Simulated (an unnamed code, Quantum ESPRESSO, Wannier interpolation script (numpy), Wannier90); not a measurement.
# free-standing square Ni monolayer, spacing 2.976 A: Hall conductivities by two programs, part 2 of 2

The same cell of free-standing square Ni monolayer, spacing 2.976 A goes through two programs. Which numbers are robust?

unnamed code, and Quantum ESPRESSO with Wannier90; PBE, plane waves, spinors with spin–orbit coupling; Wannier interpolation.

So far. Step 4 (Sums over the zone): On the meshes from coarse to fine the spin Hall component z:xy at 300 K reads 0.407, 0.409 and 0.409 (hbar/e) e²/h. The last step changes it by under 1 %, so at the Fermi energy the sum has settled for this model. Step 5 (The state with spin–orbit coupling, Quantum ESPRESSO): The run ends ferromagnetic, in the typed pattern.

## Step 7: The interface to Wannier90

Level of this step: PBE plane-wave DFT on spinors with spin-orbit coupling, PseudoDojo norm-conserving fully relativistic potentials; Wannier functions (Quantum ESPRESSO).

Overlaps between neighbouring points give spreads and the position operator; the spin matrices serve the spin current.

pw2wan.in

```
&inputpp
  outdir = './tmp', prefix = 'w', seedname = 'w'
  write_mmn = .true., write_amn = .true., write_spn = .true., spn_formatted = .true.
/
```

Started as:

```
$ OMP_NUM_THREADS=1 mpirun -n 2 pw2wannier90.x -in pw2wan.in > pw2wannier90.out
```

The program printed:

```text
[excerpt: banner, timings and solver notes left out]
[banner, memory and clock lines left out]
     Reading nscf_save data
     ./tmp/w.save/
     IMPORTANT: XC functional enforced from input :
     Exchange-correlation= PBE
                           (   1   4   3   4   0   0   0)
     Any further DFT definition will be discarded
     Please, verify this is what you really want
     Reading collected, re-writing distributed wavefunctions
      Spin CASE ( non-collinear )
  Wannier mode is: standalone
  -----------------
  *** Reading nnkp
  -----------------
[...]
0.000000    0.000000    2.352151  1  1  1    1.000000
[... cut ...]
  *** Compute  A projections
  Number of local k points =       25
  AMN calculated
  ---------------
  *** Compute  M
  ---------------
  Number of local k points =       25
  MMN calculated
  ------------------
  *** Compute  Spin
  ------------------
  Number of local k points =       25
  SPIN calculated
  *** Orbital terms are not computed
  *** SHC terms are not computed
  ----------------
  *** Write bands
  ----------------
  *** Plot info is not printed
  *** Parity info is not printed
  ------------
  *** Stop pp
  ------------
     Internal routines:
     Internal routines:
```

Hardware: 2 MPI ranks of Arm Neoverse V2, shared host.

## Step 8: Wannier90

The subspace is chosen for smoothness across the zone with the frozen states kept; with no localisation steps the functions are the projections of the trial orbitals on that subspace.

w.win

```
num_wann = 18
num_bands = 81
exclude_bands = 1-8
dis_win_max = 23.65
dis_froz_max = 0.33
dis_num_iter = 40
dis_conv_tol = 1e-7
dis_mix_ratio = 0.8
num_iter = 0
conv_tol = 1e-6
conv_window = 4
num_print_cycles = 50
guiding_centres = true
spinors = true
spn_formatted = true
write_u_matrices = true
begin projections
f=0.000000,0.000000,0.500000:s;p;d
end projections
begin unit_cell_cart
ang
 2.97600000 0.00000000 0.00000000
 0.00000000 2.97600000 0.00000000
 0.00000000 0.00000000 14.00000000
end unit_cell_cart
begin atoms_frac
Ni 0.00000000 0.00000000 0.50000000
end atoms_frac
mp_grid = 5 5 1
begin kpoints
 0.0000000000 0.0000000000 0.0000000000
 0.0000000000 0.2000000000 0.0000000000
 0.0000000000 0.4000000000 0.0000000000
 ... (the rest of the uniform mesh)
end kpoints
```

Started as:

```
$ OMP_NUM_THREADS=1 mpirun -n 2 wannier90.x w > wannier90.out
```

The program printed:

```text
[excerpt: banners, tables of k-points and intermediate centres left out]
                                    SYSTEM
                                    ------
                              Lattice Vectors (Ang)
                    a_1     2.976000   0.000000   0.000000
                    a_2     0.000000   2.976000   0.000000
                    a_3     0.000000   0.000000  14.000000
                   Unit Cell Volume:     123.99206  (Ang^3)
                        Reciprocal-Space Vectors (Ang^-1)
                    b_1     2.111285   0.000000   0.000000
[...]
 All done: wannier90 exiting
```

Wannier90's subspace iteration was stopped at its cap, which is common practice; the check of the interpolation is the first test of the model.

Numbers from this step:

```
gauge-invariant spread : 14.54 Å²
diagonal spread        : 1.38e-5 Å²
off-diagonal spread    : 9.184 Å²
total spread           : 23.73 Å²
```

Interpolated by postw90 (geninterp) along a path through the zone, the model misses the run's bands near the Fermi energy by 11 meV r.m.s. (99 meV at most).

## Step 9: Sums over the zone

The same sums are made on Wannier90's model.

A script takes Wannier90's subspace and gauge as they are, with no iterations of its own, and reads the exact spin matrices. Pairs of states closer than 0.02 eV are damped in the spin and orbital sums (the key broadening serves the optics alone). Meshes are rounded to multiples of the Wannier mesh, and the results are averaged over the point group, which imposes its zeros and equalities. The cell holds 14.0 Å along the normal, vacuum included. Logs give S/cm of that cell; tables and results give the sheet's conductance, and components with a current or field along the normal have no meaning. The axis is that of the majority spin, which the programs print as a positive magnetization.

berry.in

```
seed = w
model = wannier90
reduce_mesh = true
fermi_energy = -2.67092
temperature = 300
threads = 2
electrons = 10
moments = 0.000 -0.000 1.020
meshes = 55 55 1  115 115 1  175 175 1
outer_window = -6.15 23.65
frozen_window = -6.15 0.33
broadening = 0.1
plane = -0.5 -0.5 -0.0  1 0 0  0 1 0
plane_points = 61
node_window = 0.2
node_mesh = 14
```

Started as:

```
$ python berry.py berry.in
```

The program printed:

```text
Wannier interpolation of Berry-phase quantities

 bands 81, functions 18, k-points 25 (5 5 1), neighbours 6
 states in the outer window: 76 to 80; frozen: 12 to 14
 subspace: Omega_I = 14.5431 A^2 [...]; least singular value of the projections 4.10e-01; [...]; share on the trial orbitals 0.9544
 total spread 23.7270 A^2
   n      centre (A)                     spread (A^2)
   1    0.0000    0.0000    7.0000     2.0398
   2    0.0000    0.0000    7.0000     2.0546
   3    0.0000    0.0000    7.0000     2.9397
   4    0.0000    0.0000    7.0000     2.9796
   5    0.0000    0.0000    7.0000     2.1585
   6    0.0000    0.0000    7.0000     2.1944
[...]
sums are averaged over 16 operations of the point group (8 with time reversal)
 Fermi level of the model for 10 electrons at 300 K: -2.6761 eV (-5 meV from the typed one)
 model ready after 1 s

 anomalous Hall conductivity at the Fermi level (S/cm)
   mesh            T = 0: yz          zx          xy    |  T: yz          zx          xy       seconds   points summed
   55   55    1          0.0         0.0       561.9  |         0.0         0.0       495.1       0.8      3025
  115  115    1          0.0         0.0       545.2  |         0.0         0.0       487.4       0.6      1950
  175  175    1          0.0         0.0       509.4  |         0.0         0.0       486.4       1.2      4275
 mesh 55 55 1: spin Hall z:xy x:yz y:zx     213.9      -0.4       5.6; orbital     252.2     -57.7    -199.9; Nernst   0.000   0.000   2.367
 mesh 115 115 1: spin Hall z:xy x:yz y:zx     213.7      -0.4       5.8; orbital     252.9     -57.7    -200.3; Nernst   0.000   0.000   2.410
 mesh 175 175 1: spin Hall z:xy x:yz y:zx     212.6      -0.4       5.8; orbital     252.5     -57.7    -200.1; Nernst   0.000   0.000   2.420
 largest part removed by the averaging on the shifted mesh 55 55 1 (noise of model and mesh): ahc 0, shc 1, ohc 2

 at the Fermi level, T = 300 K: states below 10.000, density of states 8.913 /eV a cell
 anomalous Nernst conductivity yz zx xy (A/(m K)):     0.000     0.000     2.420
 plasma energies xx yy zz (eV):    2.527    2.527    0.000
 spin moment of the model (muB):    0.000    0.000    1.017
 orbital moment about the atoms (muB):   0.0000   0.0000   0.2744
 spin Hall conductivity ((hbar/e) S/cm); rows current, columns field
   x         0.0        0.0        0.0
             0.0        0.0       -0.4
             0.0       -5.8        0.0
   y         0.0        0.0        0.4
             0.0        0.0        0.0
             5.8        0.0        0.0
   z         0.0      212.6        0.0
          -212.6        0.0        0.0
             0.0        0.0        0.0
 orbital (atom-centred) Hall conductivity ((hbar/e) S/cm); rows current, columns field
   x         0.0        0.0        0.0
             0.0        0.0      -57.7
             0.0      200.1        0.0
   y         0.0        0.0       57.7
             0.0        0.0        0.0
          -200.1        0.0        0.0
   z         0.0      252.5        0.0
          -252.5        0.0        0.0
             0.0        0.0        0.0
[...]
curvature map on 61 x 61 points: largest |Omega| x y z (A^2)        0.0        0.0      144.7

 touching points of neighbouring bands within 0.2 eV: 33 found (0 s; the search isn't exhaustive)
    k (fractional)              lower band  E-EF (eV)  Chern number
   0.4414   0.1523   0.0000        9      -0.043 line or unresolved
   0.1523   0.4414   0.0000        9      -0.043 line or unresolved
  -0.2806   0.0876   0.0000       11       0.015 line or unresolved
   0.0876  -0.2806   0.0000       11       0.015 line or unresolved
   0.1553  -0.4183   0.0000        9      -0.049 line or unresolved
  -0.4183   0.1553   0.0000        9      -0.049 line or unresolved
   0.2537   0.2004   0.0000       10      -0.132 line or unresolved
  -0.2670  -0.0710   0.0000       11       0.028 line or unresolved
  -0.0710  -0.2670   0.0000       11       0.028 line or unresolved
  -0.2066   0.2387   0.0000       10      -0.137 line or unresolved
   0.2387  -0.2066   0.0000       10      -0.137 line or unresolved
   0.0914   0.2857   0.0000       11       0.012 line or unresolved
   0.2857   0.0914   0.0000       11       0.012 line or unresolved
  -0.3498  -0.1932   0.0000       10      -0.074 line or unresolved
  -0.1931  -0.3498   0.0000       10      -0.074 line or unresolved
  -0.4804  -0.1494   0.0000        9      -0.037 line or unresolved
  -0.1494  -0.4804   0.0000        9      -0.037 line or unresolved
   0.2487   0.0098   0.0000       11       0.057 line or unresolved
   0.0098   0.2487   0.0000       11       0.057 line or unresolved
  -0.0929   0.2883   0.0000       11       0.011 line or unresolved
   0.2883  -0.0929   0.0000       11       0.011 line or unresolved
  -0.3476   0.1746   0.0000       10      -0.082 line or unresolved
   0.1746  -0.3476   0.0000       10      -0.082 line or unresolved
   0.0011   0.3896   0.0000        8      -0.106 line or unresolved
   0.3896   0.0011   0.0000        8      -0.106 line or unresolved
   0.1748   0.3506   0.0000       10      -0.080 line or unresolved
   0.3506   0.1748   0.0000       10      -0.080 line or unresolved
  -0.1755   0.3418   0.0000       10      -0.086 line or unresolved
   0.3418  -0.1755   0.0000       10      -0.086 line or unresolved
  -0.0056   0.3920   0.0000        9      -0.072 line or unresolved
   0.3920  -0.0056   0.0000        9      -0.072 line or unresolved
  -0.4437  -0.1520   0.0000        9      -0.043 line or unresolved
  -0.1520  -0.4437   0.0000        9      -0.043 line or unresolved

 done after 4 s
```

Elapsed: 4.7 s, on 2 threads; peak memory 0.13 GiB.

The model follows the run's bands within 1.5 eV of the Fermi energy to 11 meV r.m.s. and 99 meV at worst, inside the 50 and 400 meV that were set as limits.

On the meshes from coarse to fine the Hall conductance at 300 K reads 1.789, 1.761 and 1.758 e²/h. The last step changes it by under 1 %, so at the Fermi energy the sum has settled for this model.

On the meshes from coarse to fine the spin Hall component z:xy at 300 K reads 0.773, 0.772 and 0.768 (hbar/e) e²/h. The last step changes it by under 1 %, so at the Fermi energy the sum has settled for this model.

## Step 10: Side by side

Potentials: norm-conserving in the unnamed code, norm-conserving in Quantum ESPRESSO (the same PseudoDojo files). Cutoffs 1070 and 1129.3 eV, self-consistent meshes 7×7×1 and 7×7×1, smearing 0.05 and 0.05 eV.

```
                                              quantity  unnamed  Quantum ESPRESSO
                          Hall conductivity, xy (e²/h)    1.219             1.758
                spin Hall conductivity ((hbar/e) e²/h)    0.409             0.768
miss along the path near the Fermi energy, r.m.s. (eV)  0.01537            0.0113
```

The runs together. Anomalous Hall conductivity against shift of the Fermi energy, zero at the neutral filling:

```
shift of the Fermi energy (eV)  unnamed (e²/h)  Quantum ESPRESSO (e²/h)
                         -1.50           1.53                   -0.109
                         -1.25          -1.72                   -0.856
                         -1.00         -0.371                   -0.613
                         -0.75          -1.43                    -1.00
                         -0.50         -0.636                   -0.799
                         -0.25          0.559                    0.727
                          0.00           1.22                     1.76
                          0.25          0.404                    0.309
                          0.50          0.129                    0.141
                          0.75          0.076                    0.081
                          1.00           0.05                    0.053
                          1.25          0.036                    0.037
                          1.50          0.027                    0.029
```

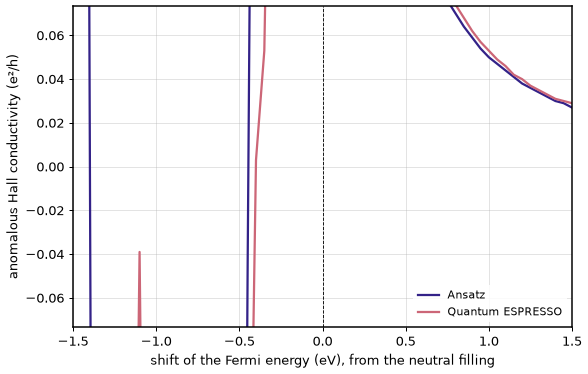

Anomalous Hall conductivity, plotted against shift of the Fermi energy.

## Step 11: Results

| Quantity | Value |
| --- | --- |
| Hall conductivity, xy, the unnamed code | 1.219 e²/h |
| Hall conductivity, xy, Quantum ESPRESSO | 1.758 e²/h |
| spin Hall conductivity, the unnamed code | 0.409 (hbar/e) e²/h |
| spin Hall conductivity, Quantum ESPRESSO | 0.768 (hbar/e) e²/h |

What this shows: The Hall conductivities, 1.22 and 1.76, differ by 31 % of the larger, more than the last mesh step of either sum. The cause can lie in the models or in the self-consistent states themselves; these runs don't tell which. The spin Hall conductivities, 0.409 and 0.768, differ by 47 % of the larger, more than the last mesh step of either sum. The cause can lie in the models or in the self-consistent states themselves; these runs don't tell which. In doubt for the unnamed code: the Hall value (on a common mesh the model from a second program gives 1.76 against 1.22 for one component) and the spin Hall value (on a common mesh the model from a second program gives 0.768 against 0.409 for one component). A shift of the Fermi energy by ±0.1 eV moves the largest component of the unnamed-code model between 1.09 and 1.77 e²/h. In doubt for Quantum ESPRESSO: the Hall value (on a common mesh the model from a second program gives 1.22 against 1.76 for one component) and the spin Hall value (on a common mesh the model from a second program gives 0.409 against 0.768 for one component). Over the scan the two curves (xy) lie furthest apart at a shift of -1.45 eV (1.02 against -1.08), which is 93 % of the larger curve's peak. Both models are summed by one script on like meshes, so this tests the states and the Wannier functions, not the sum. The spin operators differ too: projected for the unnamed code, exact for Quantum ESPRESSO. The self-consistent runs give net moments of 0.97 and 0.99 μB a cell. In the results only the spin Hall component with the spin along the moments is given; where spin–orbit splittings are small, it also hangs on the damping of close pairs (0.02 eV here). Only the intrinsic part is computed; wherever there are carriers, scattering adds side-jump and skew parts of either sign. The typed magnetic state was kept; it was not shown to be the lowest, and a real sample may order otherwise. The atoms were not relaxed.

[Logs and program files are shortened in this print: banners, set-up blocks, solver, clock and traceback lines can be left out without a mark of their own.]

[Logs are printed without paths, hosts, clocks, repeated set-up lines and the standing remarks that a program may print on its own settings, such as how far it seeks lower states.]

[Hosts, paths, dates, database ids (printed as entryN), source tags and the programs' standing remarks are cut or masked in the printed files.]

[Where a cell is said to come from a database of computed structures, the database is the Materials Project.]

[Lattice constants of own cells that a recipe calls measured were typed without a cited source.]

[This study's Quantum ESPRESSO runs used version 7.5.]
